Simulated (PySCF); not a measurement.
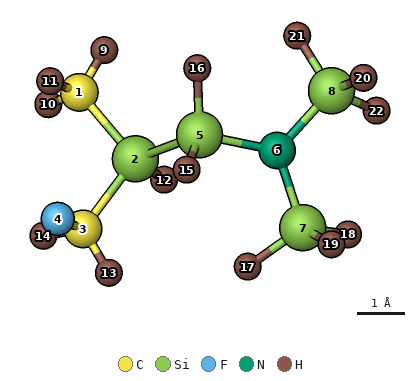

The input geometry (ball-and-stick view, seen at a tilt; atoms are numbered from 1 in the order of the input).

# NMR shielding calculation, with input and output: C2H14FNSi4

System: C2H14FNSi4.
Method: GIAO B97-2/6-31G* NMR shielding, non-relativistic, gas phase (PySCF 2.14.0).

The geometry comes from this level: GFN2-xTB. Figures and captions count atoms from 1; the log counts them from 0 in places.

## Input
```
{"job": {"xc": "B97-2", "basis": "6-31G*", "kind": "nmr", "pop": false}, "charge": 0, "multiplicity": 1}
C     -2.557371     1.211323    -1.285085
Si    -1.467845    -0.104352    -0.433740
C     -2.605861    -0.943530     0.884494
F     -2.787699    -0.076831     1.950588
Si     0.359439     0.835098     0.637271
N      1.804841    -0.029092     0.140391
Si     2.127072    -1.595554     0.828859
Si     3.025523     0.731131    -0.840861
H     -2.003947     1.754108    -2.046061
H     -3.429707     0.772937    -1.762841
H     -2.914281     1.939374    -0.560622
H     -1.247386    -1.194140    -1.411318
H     -2.170355    -1.852718     1.305938
H     -3.606110    -1.181200     0.515061
H      0.312584     0.796622     2.106382
H      0.573833     2.243417     0.269964
H      0.833025    -2.168594     1.205878
H      2.773371    -2.419221    -0.191056
H      2.995634    -1.472471     2.003159
H      4.031353     1.381416     0.004536
H      2.346398     1.713473    -1.684359
H      3.649421    -0.304337    -1.662586
```

The first line tells a small driver script what to run in PySCF; the rest is the geometry in Å.

Hardware: 1 CPU thread, shared host.

Launched with:
```bash
OMP_NUM_THREADS=1 python <driver script> task.json out
```

## What the program printed
```
coarse grid: 19496 points
cycle   1  E = -1397.1072369119  dE =  2.902e-01  |g| = 7.236e-01  |ddm| = 3.998e+00
cycle   2  E = -1396.9758946115  dE =  1.313e-01  |g| = 1.067e+00  |ddm| = 1.591e+00
cycle   3  E = -1397.2121311477  dE = -2.362e-01  |g| = 1.094e-01  |ddm| = 1.069e+00
cycle   4  E = -1397.2147282873  dE = -2.597e-03  |g| = 4.576e-02  |ddm| = 1.597e-01
cycle   5  E = -1397.2152265341  dE = -4.982e-04  |g| = 1.018e-02  |ddm| = 5.163e-02
cycle   6  E = -1397.2152473877  dE = -2.085e-05  |g| = 3.336e-03  |ddm| = 1.077e-02
cycle   7  E = -1397.2152498451  dE = -2.457e-06  |g| = 4.081e-04  |ddm| = 3.011e-03
final grid: 167928 points
cycle   8  E = -1397.1292684966  dE = -3.145e-05  |g| = 3.988e-03  |ddm| = 2.262e-02
cycle   9  E = -1397.1292673801  dE =  1.116e-06  |g| = 4.792e-03  |ddm| = 8.317e-03
cycle  10  E = -1397.1292723883  dE = -5.008e-06  |g| = 4.008e-04  |ddm| = 4.605e-03
cycle  11  E = -1397.1292724209  dE = -3.260e-08  |g| = 1.957e-04  |ddm| = 6.034e-04
cycle  12  E = -1397.1292724294  dE = -8.445e-09  |g| = 5.488e-05  |ddm| = 2.255e-04
cycle  13  E = -1397.1292724301  dE = -7.058e-10  |g| = 1.755e-05  |ddm| = 6.536e-05
```

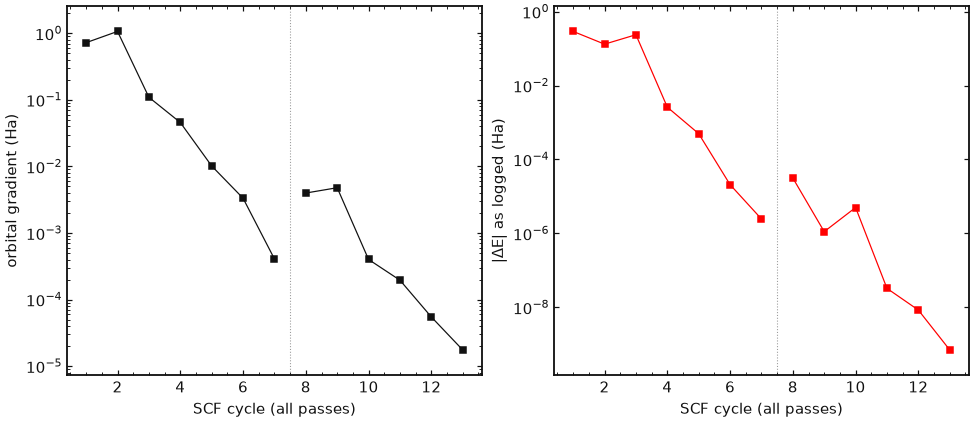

Convergence of the self-consistent field: orbital gradient and size of the energy change against the SCF cycle. The dotted line marks the change from a coarse to the final integration grid. The first 7 cycles use a coarse grid, the final grid takes over at cycle 8, and the field converges after 13 cycles in all.

```
converged SCF energy = -1397.1292724301

GIAO shielding tensors (ppm)
atom      isotropic    diamagn.    paramagn.     s11        s22        s33       span
  0 C      199.175     250.736     -51.562    192.977    198.915    205.632     12.655
  1 Si     439.184     882.571    -443.388    407.244    440.058    470.250     63.006
  2 C      118.566     246.185    -127.619     76.545    100.632    178.521    101.976
  3 F      469.026     474.216      -5.190    421.041    482.468    503.569     82.528
  4 Si     427.645     884.040    -456.395    387.354    407.670    487.910    100.556
  5 N      288.777     320.977     -32.200    282.792    289.711    293.830     11.038
  6 Si     439.007     883.075    -444.068    398.213    419.437    499.371    101.158
  7 Si     435.673     882.363    -446.691    390.310    416.278    500.430    110.121
  8 H       32.264      31.095       1.169     27.267     30.477     39.049     11.782
  9 H       32.231      29.639       2.591     27.592     29.233     39.867     12.274
 10 H       32.150      30.518       1.632     27.922     30.226     38.303     10.380
 11 H       28.200      32.714      -4.514     25.236     27.149     32.214      6.978
 12 H       27.509      30.364      -2.855     24.007     27.512     31.008      7.001
 13 H       27.641      28.520      -0.880     23.768     27.677     31.477      7.709
 14 H       27.114      32.536      -5.422     23.150     26.645     31.547      8.397
 15 H       27.178      33.128      -5.950     23.304     27.405     30.827      7.523
 16 H       27.623      32.893      -5.270     23.458     27.870     31.540      8.081
 17 H       27.623      31.063      -3.441     24.210     25.782     32.876      8.666
 18 H       27.636      29.795      -2.159     24.073     25.303     33.533      9.460
 19 H       27.586      29.071      -1.485     23.777     25.348     33.632      9.855
 20 H       27.538      31.517      -3.979     23.558     26.943     32.114      8.556
 21 H       27.603      30.351      -2.748     24.138     25.881     32.790      8.652
```

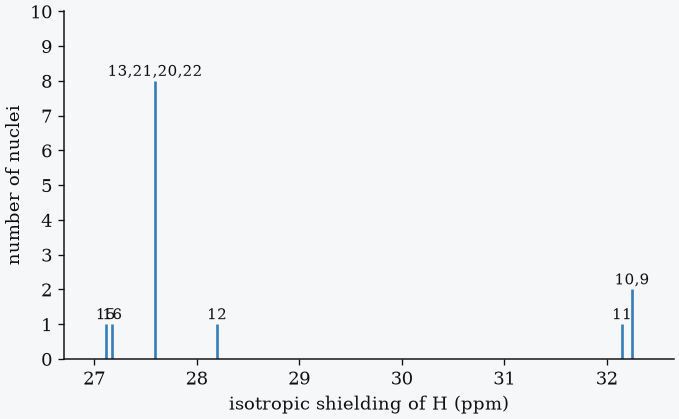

Isotropic shieldings of the hydrogen nuclei in this fixed geometry, labelled by atom number; shielding grows to the right, so chemical shift grows to the left. The least shielded is H15 (27.1 ppm), the most shielded H9 (32.3 ppm).

## Summary

```json
{"quantity": "outcome", "value": "converged"}
{"quantity": "total energy", "value": "−1397.129272 hartree"}
{"quantity": "HOMO", "value": "−6.72 eV"}
{"quantity": "LUMO", "value": "−0.37 eV"}
{"quantity": "dipole moment", "value": "1.40 D"}
{"quantity": "isotropic shielding, C", "value": "118.6 to 199.2 ppm"}
{"quantity": "isotropic shielding, Si", "value": "427.6 to 439.2 ppm"}
{"quantity": "isotropic shielding, F", "value": "469.0 ppm"}
{"quantity": "isotropic shielding, N", "value": "288.8 ppm"}
{"quantity": "isotropic shielding, H", "value": "27.1 to 32.3 ppm"}
{"quantity": "wall time", "value": "25 s"}
{"quantity": "peak memory", "value": "0.82 GiB"}
```

Hardware: one thread of Arm Neoverse V1. The machine was shared with other jobs.
